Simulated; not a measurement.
# Stretching a chain: linear Pt chain

Runs of a linear Pt chain, by LDA; each point is a run of its own. Spin–orbit coupling is left out.

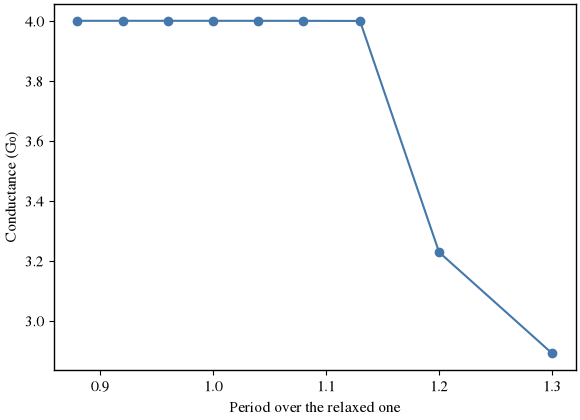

At the relaxed period the conductance is 4.00 G₀; squeezed to 0.88 of it the chain has 4.00 and drawn out to 1.30 it has 2.89. Single conductances are uncertain: the largest of the program's own error estimates, for resonances and band edges, reaches 10 %, and others add to it. The sizes of the chain's magnetic moments add up to 0.0 μB a cell at 0.88 and 1.2 at 1.3. They change most between 1.13 and 1.2, from 0.0 to 1.0 μB, where the conductance goes from 4.00 to 3.23 G₀; runs started from other moments may change elsewhere. The atoms stay evenly spaced along the axis here, where a real chain might bend, pair up or break. The values count the open channels of a perfect chain, without contacts. Thermal smearing or an odd number of channels over both spins keeps some of them from being whole numbers.

Values given without a source come from calculations.

Wall times in the study that this comes from, which may hold more runs than are used here (SCF and transmission, LDA, spin-polarised, Pt, 1 atom, cutoff 420 eV), all on 4 threads of Arm Neoverse V1, shared host:

| k-mesh | wall time |
| --- | --- |
| 1×1×40 | 19 s |
| 1×1×38 | 18 s |
| 1×1×37 | 17 s |
| 1×1×35 | 17 s |
| 1×1×34 | 16 s |
| 1×1×33 | 24 s |
| 1×1×31 | 28 s |
| 1×1×29 | 23 s |
| 1×1×27 | 14 s |
